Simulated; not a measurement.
## Electronic structure of H3NO2Si···HCl in real space

The calculation's input:

```
crystal:
  periodic: [false, false, false]
  atoms:
    - { symbol: Si, position_ang: [-0.3303, 0.0745, 0.0778] }
    - { symbol: Cl, position_ang: [1.9977, -0.2772, 0.8873] }
    - { symbol: "N", position_ang: [0.4766, 0.2885, -1.3746] }
    - { symbol: H, position_ang: [1.6675, 0.1313, -0.7909] }
    - { symbol: O, position_ang: [-1.035, 1.1856, 0.993] }
    - { symbol: O, position_ang: [-1.0364, -1.342, 0.3828] }
    - { symbol: H, position_ang: [0.3996, 1.1047, -1.9577] }
    - { symbol: H, position_ang: [-1.4285, 0.9597, 1.8367] }
    - { symbol: H, position_ang: [-0.7111, -2.1252, -0.0545] }
basis:
  gaussian: { orbitals: def2-SVP }
hamiltonian:
  xc: r2scan
  dispersion: d4
relax:
  f_tol: 0.15
  max_steps: 25
  restrain:
    - { distance: [3, 1], at: 1.33, k: 30.0 }
    - { distance: [0, 1], at: 3.43, k: 30.0 }
    - { distance: [3, 2], at: 2.32, k: 30.0 }
output:
  orbitals: {}
```

Command:

```sh
dft run input.yaml --threads 2 --pin off --max-ram 3072MiB --backend cpu --events-out ev --progress --plain --runs-dir out
```

The fields are those of the run's last geometry, not of the input's.

All numbers below come from an electronic-structure code, RKS r2SCAN-D4/def2-SVP.

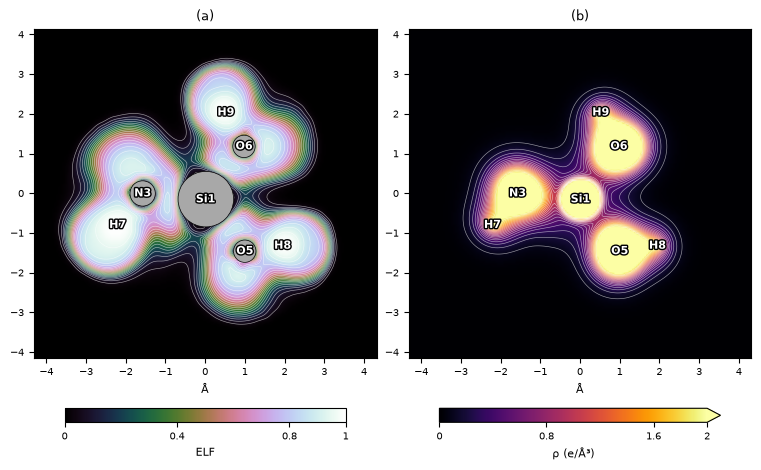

Figure 1. (a) electron localisation function; (b) electron density on the plane of atoms O5, Si1 and O6. Grey discs cover the atomic cores in the ELF map.

**What do the fields say about this system?**

The plane passes through Si, N, O and H nuclei. Si–N (1.60 Å): ρ at the midpoint is about 1.3 e/Å³; the ELF peaks at about 0.85 between the atoms; a short, strongly polar bond. Si–O (1.64 Å): ρ is about 1.1 e/Å³ halfway; the ELF peaks at about 0.85 between the atoms, as expected for a polar covalent bond. O–H (0.97 Å): ρ is about 3.6 e/Å³ halfway; the ELF climbs to about 1 towards the hydrogen, as it does in any bond to H; a covalent bond by its length. N–H (1.02 Å): ρ at the midpoint is about 2.7 e/Å³; the ELF climbs to about 1 towards the hydrogen (a covalent bond by its length). The ELF also peaks beside O5, N3 and O6, away from the bonds: lone-pair regions.

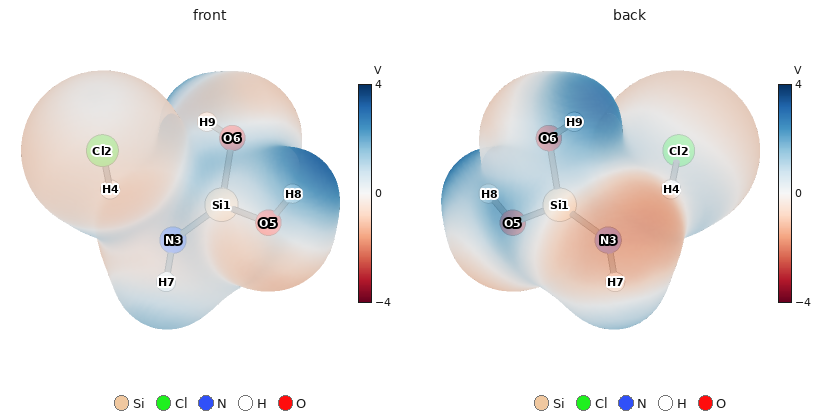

Figure 2. The electrostatic potential painted on the density surface at 0.002 e/bohr³, seen from the front and from behind; the colour scale runs from red (negative) to blue (positive).

**Describe the electrostatic potential map.**

The most negative region (about −1.7 V, or −39 kcal/mol for a unit charge) lies over N3, the most positive (about +3.0 V, or +69 kcal/mol for a unit charge) over H8 and H9. N3 is a likely acceptor of a hydrogen bond.

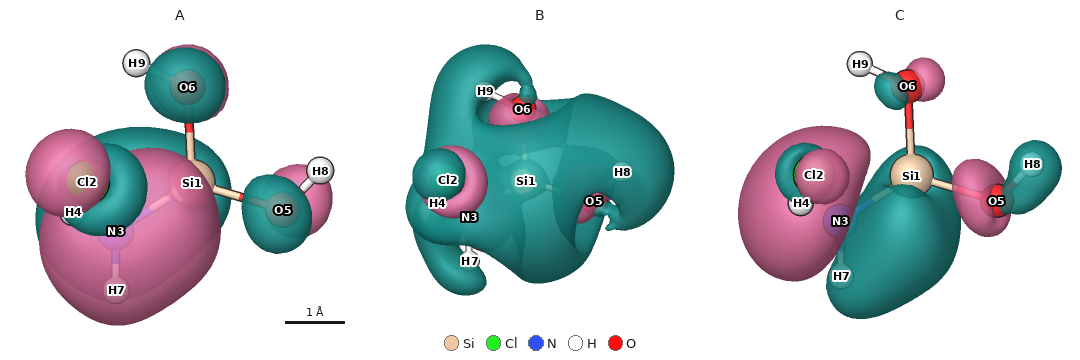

Figure 3. Three frontier orbitals at ±0.06 Å⁻³ᐟ² (teal and pink are the two phases), in no order.

**Which picture is the HOMO−1, the HOMO and the LUMO?**

C is the HOMO−1 (−6.62 eV). It lies mainly on N3 (about 70 %) and Si1 (about 15 %); largely a lone pair of N3. A is the HOMO (−6.23 eV). By Hirshfeld shares it lies mainly on N3 (about 65 %) and Si1 (about 20 %). B is the LUMO (−0.92 eV). By Hirshfeld shares it lies mainly on Si1 (about 45 %), N3 (about 15 %), O5 (about 10 %), O6 (about 10 %) and H8 (about 5 %).

**What is the HOMO–LUMO gap?**

5.31 eV between the orbital energies.

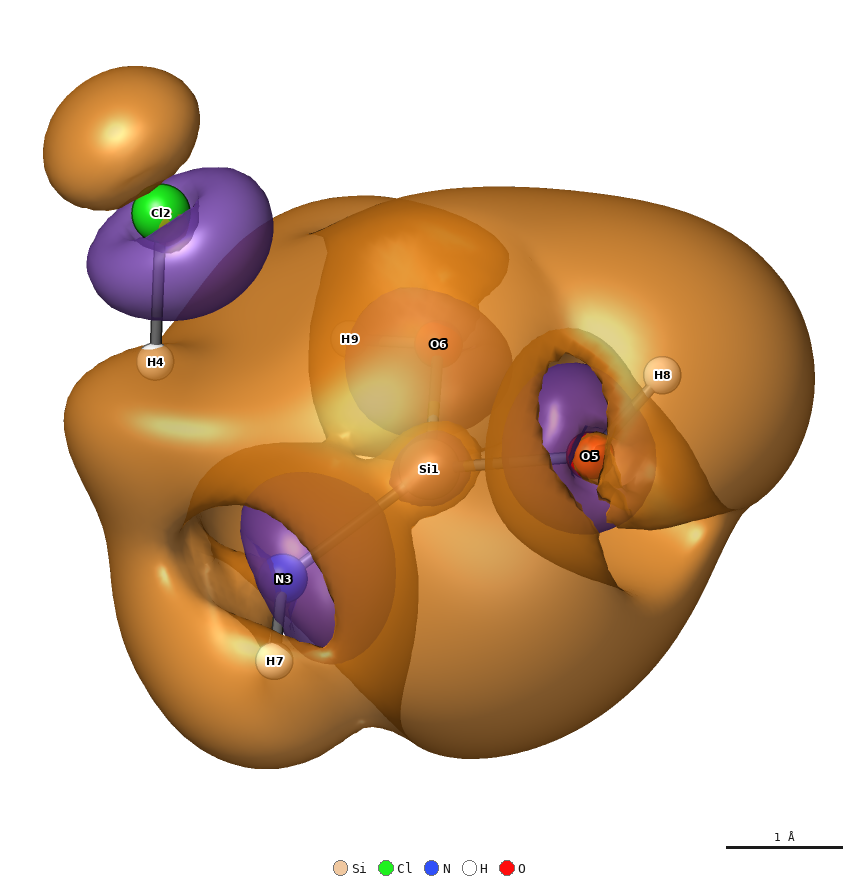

Figure 4. The LUMO at ±0.05 Å⁻³ᐟ² (orange and purple are the two phases), seen at a tilt.

**Describe this orbital and give its energy.**

By Hirshfeld shares it lies mainly on Si1 (about 45 %), N3 (about 15 %), O5 (about 10 %), O6 (about 10 %) and H8 (about 5 %). Its energy is −0.92 eV.

Run time: the r2SCAN-D4/def2-SVP relaxation behind this (9 atoms in its input) needed 73 s of wall time on 2 threads of AMD EPYC 7571, with a peak memory of 0.19 GiB. The host was shared with other jobs. The program was a development build.
